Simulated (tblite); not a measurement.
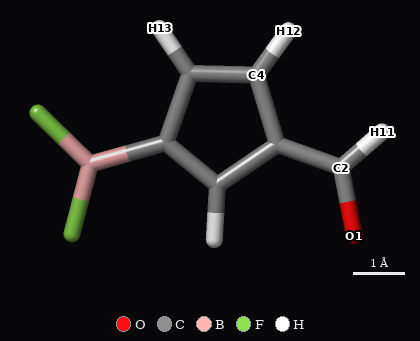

*The structure as given in the input (stick view, seen on its broad side; atoms are numbered from 1 in the order of the input).*

Bond lengths as drawn: B–C 1.57 Å, B–F 1.44 to 1.45 Å, C–C 1.33 to 1.47 Å, C–H 1.08 to 1.09 Å and C–O 1.38 Å.

C6H4BF2O (charge −1): geometry relaxation

The run: geometry relaxation of C6H4BF2O, charge −1. Method and program: GFN2-xTB geometry optimisation, gas phase (tblite 0.8.0).

It belongs to a series of runs on one base structure; here: H replaced by O-.

**The input**
```
{"job": {"kind": "relax", "xc": "GFN2-xTB", "basis": "xTB"}, "charge": -1, "multiplicity": 1}
O     -2.874700     1.546000    -0.557000
C     -2.494000     0.259000    -0.248400
C     -1.192400    -0.047000    -0.075600
C     -0.656800    -1.345000     0.244200
C      0.661400    -1.233100     0.328500
C      1.023800     0.158400     0.034500
B      2.488000     0.726400     0.012900
F      3.610800    -0.145300     0.296700
F      2.730100     2.114800    -0.276500
C     -0.073300     0.865200    -0.195800
H     -3.245700    -0.515600    -0.123300
H     -1.216300    -2.269400     0.418200
H      1.341800    -2.036400     0.560700
H     -0.103300     1.921500    -0.441400
```

The first line tells a small driver script what to run in tblite; the rest is the geometry in Å.

Launched with:
```bash
OMP_NUM_THREADS=1 python <driver script> task.json out
```

**What the program printed**
```
step      E/eV     max force
  0    -813.88886    6.991
  1    -814.77192    2.749
  2    -814.95971    1.351
  3    -815.06858    0.850
  4    -815.11122    0.601
  5    -815.13318    0.409
  6    -815.14285    0.295
  7    -815.15028    0.276
  8    -815.15562    0.222
  9    -815.15913    0.146
 10    -815.16119    0.147
 11    -815.16244    0.107
 12    -815.16347    0.100
 13    -815.16454    0.090
 14    -815.16570    0.112
 15    -815.16696    0.127
 16    -815.16837    0.101
 17    -815.16990    0.110
 18    -815.17121    0.097
 19    -815.17205    0.084
 20    -815.17260    0.065
 21    -815.17300    0.052
 22    -815.17328    0.034
 23    -815.17342    0.025
 24    -815.17349    0.026
 25    -815.17358    0.036
 26    -815.17372    0.042
 27    -815.17389    0.033
 28    -815.17402    0.036
 29    -815.17411    0.037
 30    -815.17420    0.034
 31    -815.17433    0.036
 32    -815.17451    0.038
 33    -815.17468    0.033
 34    -815.17478    0.027
 35    -815.17483    0.021
 36    -815.17486    0.015
 37    -815.17488    0.009
```

**Trajectory as extended XYZ (Å, eV, eV/Å), 8 of the 38 frames kept, from step=0 to step=37**
```
14
Properties=species:S:1:pos:R:3:forces:R:3 step=0 energy=-813.88886
O    -2.8747    1.5460   -0.5570    0.8630  -5.4530   1.2350
C    -2.4940    0.2590   -0.2484   -2.6430   6.2970  -1.4970
C    -1.1924   -0.0470   -0.0756    1.8670   0.1410   0.0480
C    -0.6568   -1.3450    0.2442   -1.4250  -0.2110   0.0440
C     0.6614   -1.2331    0.3285    1.6220   0.4970  -0.0630
C     1.0238    0.1584    0.0345    4.9370  -1.3710   0.7220
B     2.4880    0.7264    0.0129   -0.1530  -0.2170   0.0840
F     3.6108   -0.1453    0.2967   -1.5560   2.0170  -0.5860
F     2.7301    2.1148   -0.2765    0.1830  -2.5610   0.5720
C    -0.0733    0.8652   -0.1958   -3.2720   0.5440  -0.4170
H    -3.2457   -0.5156   -0.1233   -0.3830   0.0220  -0.0650
H    -1.2163   -2.2694    0.4182    0.0080   0.5440  -0.1400
H     1.3418   -2.0364    0.5607    0.2260   0.1760  -0.0290
H    -0.1033    1.9215   -0.4414   -0.2740  -0.4260   0.0920
14
Properties=species:S:1:pos:R:3:forces:R:3 step=5 energy=-815.13318
O    -2.9289    1.4680   -0.5453   -0.2180  -0.0850   0.0070
C    -2.5181    0.3433   -0.2632   -0.0020   0.1030  -0.0370
C    -1.1706   -0.0320   -0.0814   -0.1860   0.0400  -0.0170
C    -0.6508   -1.3250    0.2472   -0.0890   0.0330  -0.0130
C     0.7007   -1.2207    0.3241    0.0150  -0.2100   0.0610
C     1.0961    0.1314    0.0502   -0.1780  -0.1090   0.0070
B     2.4631    0.6991    0.0208    0.1690  -0.0530   0.0350
F     3.5706   -0.0272    0.2659    0.4070  -0.0210   0.0320
F     2.7638    1.9835   -0.2456    0.1520   0.1580  -0.0270
C    -0.0808    0.8403   -0.1958   -0.0910  -0.1000   0.0110
H    -3.2595   -0.4858   -0.1330   -0.0130  -0.0100   0.0050
H    -1.2228   -2.2290    0.4077   -0.0720   0.1470  -0.0380
H     1.3692   -2.0304    0.5603    0.1820   0.0100   0.0010
H    -0.1327    1.8840   -0.4340   -0.0760   0.0980  -0.0270
14
Properties=species:S:1:pos:R:3:forces:R:3 step=11 energy=-815.16244
O    -2.9794    1.4594   -0.5469   -0.0130  -0.1040   0.0200
C    -2.5355    0.3470   -0.2663    0.0430  -0.0160   0.0120
C    -1.1812   -0.0238   -0.0838    0.0460   0.0150  -0.0010
C    -0.6597   -1.3201    0.2463   -0.0010   0.0230  -0.0050
C     0.6975   -1.2303    0.3276   -0.0210   0.0170  -0.0100
C     1.1029    0.1246    0.0522   -0.0350  -0.0120   0.0040
B     2.4910    0.6868    0.0271   -0.0380  -0.0240  -0.0010
F     3.6262   -0.0119    0.2662    0.0150  -0.0150   0.0060
F     2.7898    1.9775   -0.2427    0.0300  -0.0010   0.0040
C    -0.0792    0.8366   -0.1956   -0.0070   0.0270  -0.0040
H    -3.2648   -0.4935   -0.1315    0.0270  -0.0390   0.0090
H    -1.2545   -2.2101    0.4015    0.0090   0.0830  -0.0160
H     1.3930   -2.0256    0.5588   -0.0930   0.0410  -0.0180
H    -0.1467    1.8831   -0.4351    0.0390   0.0060  -0.0010
14
Properties=species:S:1:pos:R:3:forces:R:3 step=16 energy=-815.16837
O    -3.0048    1.4301   -0.5430   -0.0760   0.0630  -0.0190
C    -2.5349    0.3304   -0.2620   -0.0660   0.0520  -0.0220
C    -1.1765   -0.0108   -0.0859    0.0040   0.0450  -0.0060
C    -0.6656   -1.3052    0.2426    0.0200  -0.0040   0.0040
C     0.6887   -1.2217    0.3243    0.0580  -0.0090   0.0090
C     1.1042    0.1289    0.0521    0.0350   0.0180  -0.0100
B     2.4995    0.6789    0.0288   -0.0150   0.0230   0.0010
F     3.6390   -0.0161    0.2687   -0.0830  -0.0330   0.0000
F     2.8053    1.9696   -0.2394    0.0000  -0.0130   0.0020
C    -0.0741    0.8479   -0.1968    0.0250   0.0370  -0.0100
H    -3.2482   -0.5224   -0.1240    0.0460  -0.0780   0.0220
H    -1.2719   -2.1830    0.3952   -0.0230  -0.0490   0.0080
H     1.3714   -2.0212    0.5548    0.0540  -0.0760   0.0210
H    -0.1328    1.8941   -0.4374    0.0200   0.0230  -0.0010
14
Properties=species:S:1:pos:R:3:forces:R:3 step=21 energy=-815.17300
O    -3.0441    1.4124   -0.5425   -0.0190  -0.0350   0.0060
C    -2.5405    0.3272   -0.2620    0.0180  -0.0240   0.0080
C    -1.1736    0.0073   -0.0888   -0.0280  -0.0070  -0.0030
C    -0.6662   -1.2919    0.2402   -0.0170   0.0170  -0.0050
C     0.6895   -1.2184    0.3234   -0.0300   0.0050  -0.0030
C     1.1068    0.1329    0.0503   -0.0130   0.0000   0.0000
B     2.5008    0.6779    0.0299    0.0200   0.0000  -0.0020
F     3.6289   -0.0320    0.2718   -0.0030  -0.0300   0.0080
F     2.8187    1.9649   -0.2372    0.0100   0.0090   0.0000
C    -0.0669    0.8609   -0.1994   -0.0100  -0.0260   0.0040
H    -3.2206   -0.5551   -0.1146    0.0130   0.0490  -0.0100
H    -1.2824   -2.1661    0.3913    0.0330   0.0080   0.0010
H     1.3635   -2.0291    0.5548    0.0150   0.0400  -0.0070
H    -0.1144    1.9087   -0.4393    0.0110  -0.0070   0.0040
14
Properties=species:S:1:pos:R:3:forces:R:3 step=26 energy=-815.17372
O    -3.0575    1.4040   -0.5418   -0.0030   0.0130  -0.0030
C    -2.5428    0.3241   -0.2614   -0.0070   0.0220  -0.0060
C    -1.1754    0.0114   -0.0901    0.0270  -0.0060   0.0030
C    -0.6681   -1.2871    0.2391    0.0190  -0.0200   0.0050
C     0.6872   -1.2148    0.3223    0.0220   0.0090   0.0000
C     1.1060    0.1355    0.0495    0.0020   0.0040  -0.0030
B     2.5031    0.6759    0.0300   -0.0160  -0.0070   0.0030
F     3.6260   -0.0417    0.2740   -0.0070  -0.0090   0.0010
F     2.8263    1.9621   -0.2357    0.0170  -0.0110   0.0030
C    -0.0673    0.8632   -0.2003    0.0000   0.0200  -0.0040
H    -3.2152   -0.5595   -0.1131   -0.0300  -0.0290   0.0050
H    -1.2802   -2.1628    0.3910   -0.0040  -0.0100   0.0020
H     1.3654   -2.0218    0.5532   -0.0050   0.0150  -0.0030
H    -0.1083    1.9111   -0.4390   -0.0150   0.0080  -0.0030
14
Properties=species:S:1:pos:R:3:forces:R:3 step=32 energy=-815.17451
O    -3.0628    1.4008   -0.5416    0.0200  -0.0010   0.0020
C    -2.5464    0.3217   -0.2611   -0.0060  -0.0280   0.0050
C    -1.1766    0.0105   -0.0905   -0.0320   0.0130  -0.0040
C    -0.6636   -1.2871    0.2390   -0.0190   0.0300  -0.0070
C     0.6911   -1.2069    0.3205   -0.0170   0.0000  -0.0020
C     1.1031    0.1444    0.0465   -0.0010   0.0120   0.0040
B     2.5034    0.6728    0.0312    0.0200   0.0090  -0.0060
F     3.6159   -0.0605    0.2773   -0.0060  -0.0040   0.0020
F     2.8457    1.9543   -0.2324    0.0120   0.0020   0.0020
C    -0.0726    0.8689   -0.2021   -0.0070  -0.0210   0.0020
H    -3.2225   -0.5629   -0.1122    0.0360   0.0120   0.0000
H    -1.2723   -2.1656    0.3923    0.0070   0.0090  -0.0020
H     1.3742   -2.0084    0.5514    0.0130  -0.0150   0.0030
H    -0.1172    1.9175   -0.4405   -0.0200  -0.0190   0.0010
14
Properties=species:S:1:pos:R:3:forces:R:3 step=37 energy=-815.17488
O    -3.0667    1.3966   -0.5411   -0.0030   0.0010   0.0000
C    -2.5484    0.3184   -0.2605    0.0040   0.0080  -0.0010
C    -1.1784    0.0121   -0.0909    0.0050  -0.0040   0.0010
C    -0.6630   -1.2835    0.2382    0.0010  -0.0080   0.0020
C     0.6917   -1.2021    0.3194    0.0000   0.0010   0.0020
C     1.1020    0.1505    0.0455   -0.0010  -0.0020   0.0000
B     2.5056    0.6724    0.0312   -0.0040  -0.0020   0.0000
F     3.6099   -0.0724    0.2797    0.0020   0.0020   0.0000
F     2.8613    1.9506   -0.2302    0.0030  -0.0010   0.0010
C    -0.0757    0.8715   -0.2031    0.0000   0.0050   0.0000
H    -3.2192   -0.5680   -0.1105    0.0030  -0.0020   0.0000
H    -1.2698   -2.1627    0.3918   -0.0020  -0.0060   0.0000
H     1.3766   -2.0030    0.5503   -0.0050   0.0040  -0.0020
H    -0.1267    1.9192   -0.4418   -0.0020   0.0040  -0.0020
```

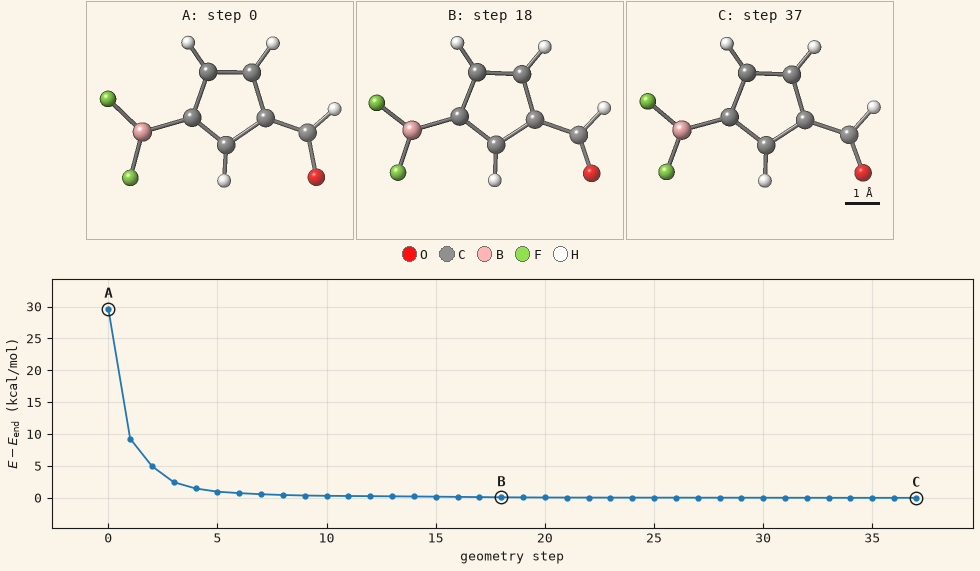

*Frames of the relaxation (ball-and-stick view, seen on its broad side) above the curves, on which the letters mark them (steps are counted from 0).*

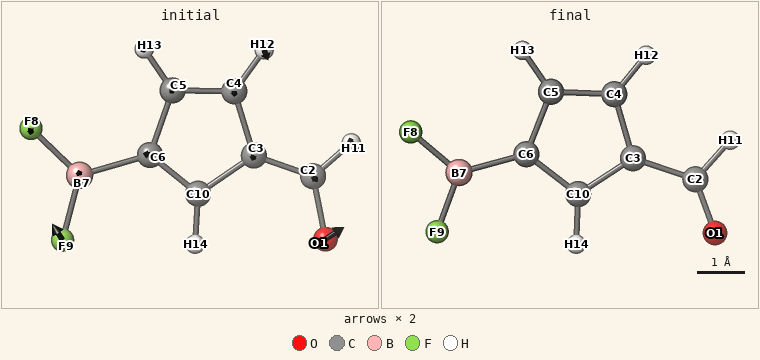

*Before (left) and after (right) the relaxation, at one scale (ball-and-stick view, seen on its broad side). The black arrows give the displacements, magnified 2 times.*

Over 37 geometry steps the energy falls by 29.7 kcal/mol. Largest force component: 6.3 eV/Å at the start, 0.008 eV/Å at the end. The largest move after the best rigid fit is that of O1, 0.24 Å. Largest moves by element: O 0.24 Å, F 0.22 Å, H 0.12 Å, C 0.08 Å, B 0.06 Å. Distances before and after: O1–C2 1.377 → 1.229 Å, B7–F8 1.450 → 1.355 Å, B7–F9 1.439 → 1.352 Å, C6–C10 1.325 → 1.403 Å. Among the angles that change: F8–B7–F9 119.3° → 109.9°, O1–C2–C3 120.5° → 128.8°, C3–C2–H11 119.4° → 113.1°. (Atoms are counted from 1 in the order of the input.)

**Key numbers**

```csv
quantity,value
outcome,converged
total energy,−815.1749 eV
hardware,"1 CPU thread, shared host"
peak memory,0.18 GiB
```

Run time: the GFN2-xTB geometry optimisation behind this (14 atoms in its input) took 0.22 s of wall time on one thread of Intel Xeon Platinum 8581C. The machine was shared with other jobs, which can slow a run.
